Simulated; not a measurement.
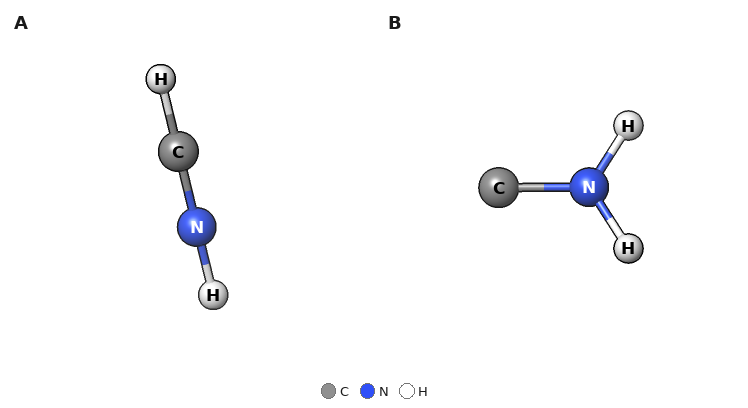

2 stationary structures of one formula. The species has charge +1 and is a spin singlet. Geometries: PBE0-D4/def2-TZVP. Electronic energies: RHF-CCSD(T) (frozen core)/def2-TZVPP, without zero-point energy. No frequency run is at hand to confirm each as a minimum.

Question: Rank them by energy, lowest first.

Answer: A is lowest (C∞v); B lies 214.7 kJ/mol above it (C2v).

Give E(B) − E(A) in kJ/mol at these levels too: ωB97M-V/def2-TZVPP; r2SCAN-D4/def2-TZVPP; PBE0-D4/def2-TZVP; B3LYP-D4/def2-TZVPP; PBE0-D4/def2-TZVPP; RHF-CCSD(T) (frozen core)/def2-TZVPP; PBE-D4/def2-TZVPP.

```json
{"level": "ωB97M-V/def2-TZVPP", "E(B) − E(A) (kJ/mol)": "+202.8"}
{"level": "r2SCAN-D4/def2-TZVPP", "E(B) − E(A) (kJ/mol)": "+221.1"}
{"level": "PBE0-D4/def2-TZVP", "E(B) − E(A) (kJ/mol)": "+217.9"}
{"level": "B3LYP-D4/def2-TZVPP", "E(B) − E(A) (kJ/mol)": "+215.4"}
{"level": "PBE0-D4/def2-TZVPP", "E(B) − E(A) (kJ/mol)": "+216.8"}
{"level": "RHF-CCSD(T) (frozen core)/def2-TZVPP", "E(B) − E(A) (kJ/mol)": "+214.7"}
{"level": "PBE-D4/def2-TZVPP", "E(B) − E(A) (kJ/mol)": "+224.2"}
```

Cost: 14 timed runs behind this (inputs of 4 atoms) took 0.4 to 3.4 s of wall time each (median 0.88 s), on 2 threads of Arm Neoverse V1. Of these: PBE-D4/def2-TZVPP (2 runs), 0.4 s each; PBE0-D4/def2-TZVP (2 runs), 3 to 3.4 s each. This isn't a like-for-like benchmark. The hosts were shared, and the program was a development build.
